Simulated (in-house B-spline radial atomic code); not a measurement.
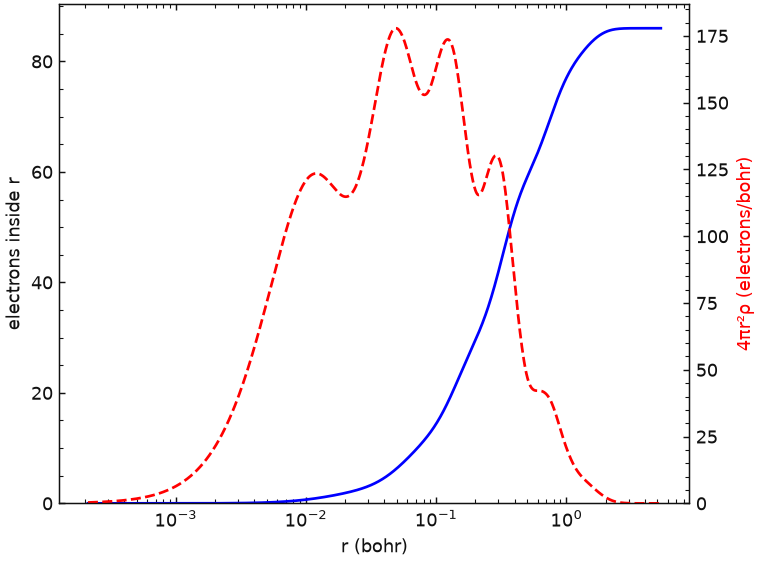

System: the Am⁹⁺ ion, configuration [Xe] 4f14 5d10 5f3 6s2 6p3 (high spin). Computed with an in-house B-spline radial code: non-relativistic LDA (Slater, VWN5), spin-polarised, spherical fractional occupations, point nucleus, basis-set limit.

The plot shows the number of electrons inside radius r (solid) and the radial density 4πr²ρ (dashed).

### What does the plot show?

The count levels off at 86 electrons. Half of them lie within 0.309 bohr, 90 % within 1.02 bohr and 99 % within 1.93 bohr. The radial density has minima at 0.020, 0.081, 0.21 and 0.60 bohr, where the count stands at 1.9, 11.4, 30.9 and 63.3; these part the shells that the density resolves.

Time and hardware: the run behind this took 0.2 s of wall time on one thread (processor not recorded).
